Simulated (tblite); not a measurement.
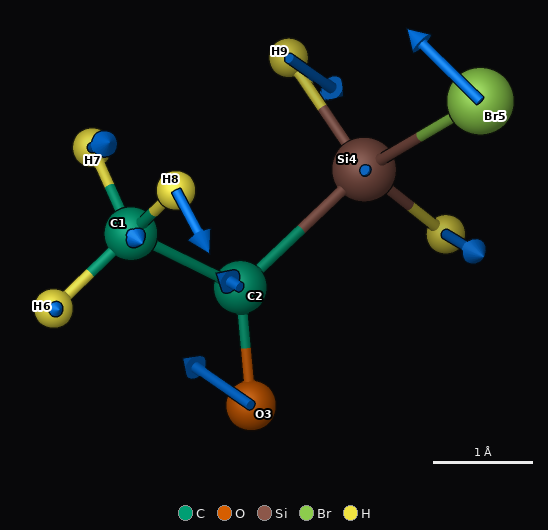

This is a relaxation of C₂H₅BrOSi. The starting structure is drawn; blue arrows show the displacements, at their true length. The two geometries are superimposed by the best rigid fit.

Style: ball-and-stick. Shown at a tilt.

Level of theory: tblite 0.8.0, GFN2-xTB geometry optimisation, gas phase. 

Describe the change and its energy.

Answer. The largest move after the best rigid fit is that of the O atom, 1.18 Å. Largest moves by element: O 1.18 Å, Br 1.10 Å, H 1.04 Å, C 0.38 Å, Si 0.10 Å. Among the contacts that change: C–Si 1.852 → 1.924 Å, Br–Si 2.270 → 2.218 Å, C–H 1.124 → 1.090 Å, C–C 1.481 → 1.499 Å. Among the angles between lasting bonds that change: Br–Si–H 112.6° → 106.7°, C–Si–H 105.6° → 110.4°, H–C–H 114.6° → 109.9°. Among other motions, groups turn about C–Si by about 75°. Over 106 geometry steps the energy falls by 5.36 kcal/mol.

The GFN2-xTB geometry optimisation behind this (10 atoms in its input) needed 1.6 s on one thread of Intel Xeon at 2.5 GHz, with a peak memory of 0.18 GiB. The host was shared, so the time is rough.
